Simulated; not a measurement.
H$_{4}$OSi···H$_{2}$

```tsv
atom	x (Å)	y (Å)	z (Å)
Si	-0.4460	0.0509	-0.4854
H	-0.0111	-0.1771	2.1468
H	0.8117	0.0042	0.3114
H	-0.4187	1.2941	-1.3044
H	-0.4516	-1.1494	-1.3798
O	-1.8612	0.1072	0.4066
H	-2.1850	-0.7183	0.7767
H	-0.7003	-0.0413	2.2919
```

Not at a stationary point (largest force 1.8 eV/Å).

The calculation used RKS PBE0/def2-SVP.

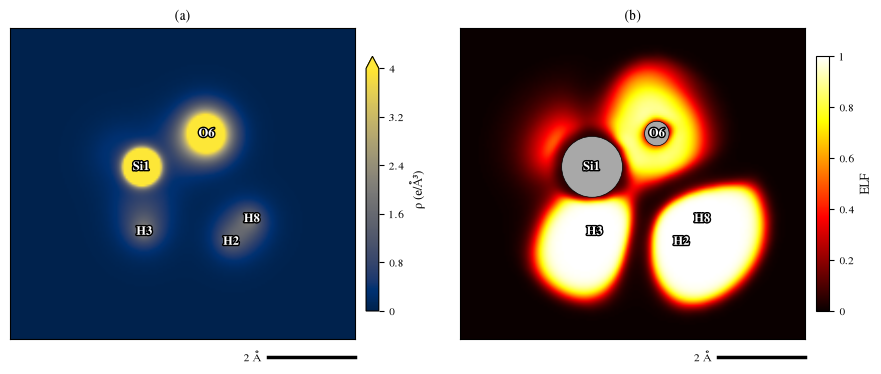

Figure 1. (a) electron density; (b) electron localisation function on the plane of atoms H3, Si1 and O6. Grey discs cover the atomic cores in the ELF map.

What does the map show?

- The plane passes through Si, H and O nuclei.
- Si1···H2 (2.68 Å): the density falls to about 0.1 e/Å³ on the way; the ELF dips to about 0.05 between them.
- Si–O (1.67 Å): ρ is about 1 e/Å³ halfway; the ELF peaks at about 0.90 between the atoms: a shared but strongly polarised pair.
- H–H (0.72 Å): ρ is about 1.8 e/Å³ halfway; the ELF peaks at about 1 between the atoms (an ordinary covalent bond to hydrogen).
- Si–H (1.49 Å): ρ is about 0.78 e/Å³ halfway; the ELF climbs to about 1 towards the hydrogen, as it does in any bond to H.
- The ELF also peaks beside O6, away from the bonds: lone-pair regions.

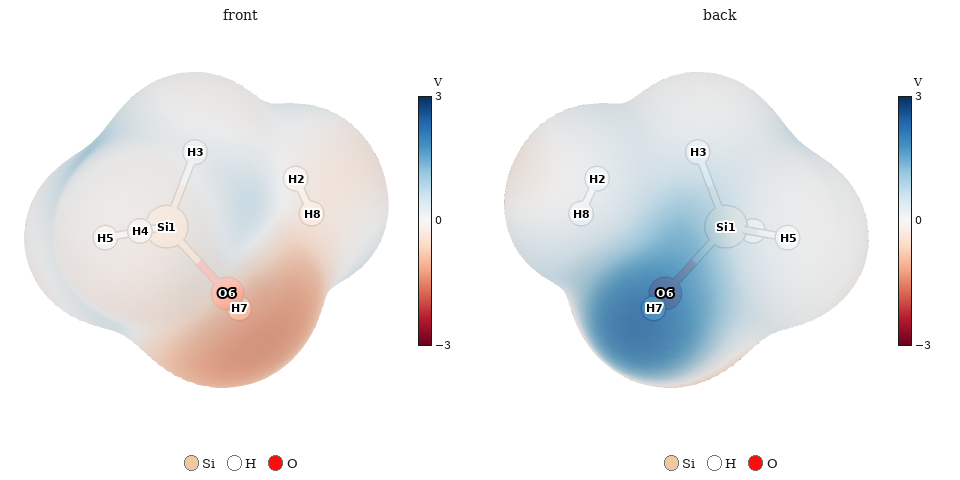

Figure 2. The molecular electrostatic potential painted on the density surface at 0.001 e/bohr³, seen from the front and from behind; the colour scale runs from red (negative) to blue (positive).

Which sites attract a positive test charge, and which a negative one?

A positive charge is drawn to the negative regions and a negative charge to the positive ones. The most negative region (about −1.3 V, or −30 kcal/mol for a unit charge) lies over O6, the most positive (about +2.1 V, or +48 kcal/mol for a unit charge) over H7. O6 is a likely acceptor of a hydrogen bond.

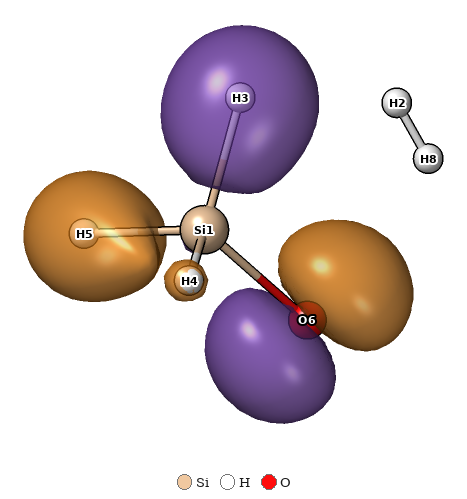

Figure 3. The HOMO at ±0.15 Å⁻³ᐟ² (orange and purple are the two phases), seen at a tilt.

Where does this orbital lie, and at what energy?

Its weight (Hirshfeld) is mainly on O6 (about 45 %), Si1 (about 20 %), H3 (about 15 %) and H5 (about 10 %). Its energy is −8.69 eV.

The PBE0/def2-SVP relaxation behind this (8 atoms in its input) took 19 s on one thread of Arm Neoverse V2, with a peak memory of 0.11 GiB. Launch command: `dft run input.yaml --threads 1 --pin off --max-ram 2048MiB --backend cpu --events-out ev --progress --plain --runs-dir out`. The host was shared, and the program was a development build.
